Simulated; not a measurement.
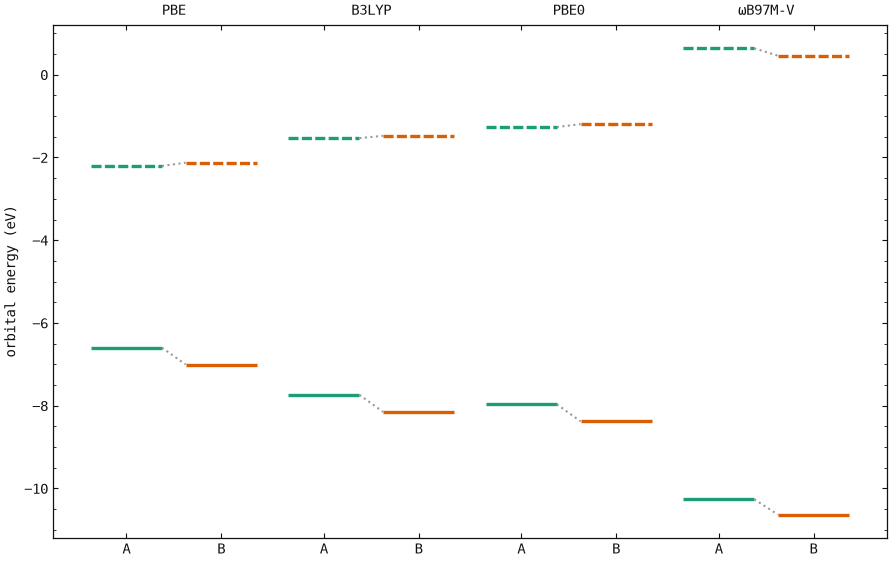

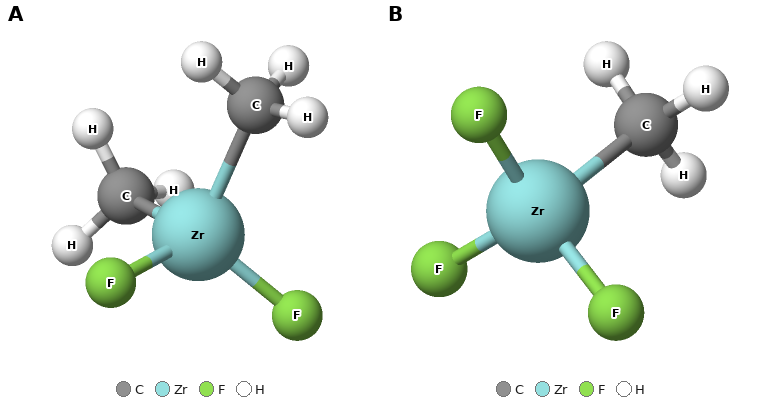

One change: A, C₂H₆F₂Zr (SMILES [CH3][Zr]([CH3])([F])[F]), becomes B, CH₃F₃Zr (SMILES [CH3][Zr]([F])([F])[F]). CH₃ on Zr is replaced by F. HOMO (solid) and LUMO (dashed) computed in def2-TZVPP at PBE0-D4/def2-TZVP geometries, both minima by their frequencies, gas phase. Empty levels above zero depend strongly on the basis.

### What does the change do to HOMO and LUMO?

PBE: the HOMO falls by 0.41 eV, the LUMO rises by 0.08 eV, and the separation goes from 4.39 to 4.88 eV. B3LYP: the HOMO falls by 0.41 eV, the LUMO rises by 0.06 eV, and the separation goes from 6.20 to 6.67 eV. PBE0: the HOMO falls by 0.41 eV, the LUMO rises by 0.07 eV, and the separation goes from 6.70 to 7.18 eV. ωB97M-V: the HOMO falls by 0.37 eV, the LUMO falls by 0.18 eV, and the separation goes from 10.90 to 11.09 eV.

### Do the functionals agree on the effect?

Not on every direction; the HOMO shift lies between −0.41 and −0.37 eV and the LUMO shift between −0.18 and 0.08 eV, while the separations themselves differ by up to 6.5 eV between functionals.

Known limits of this run: core potentials past krypton.
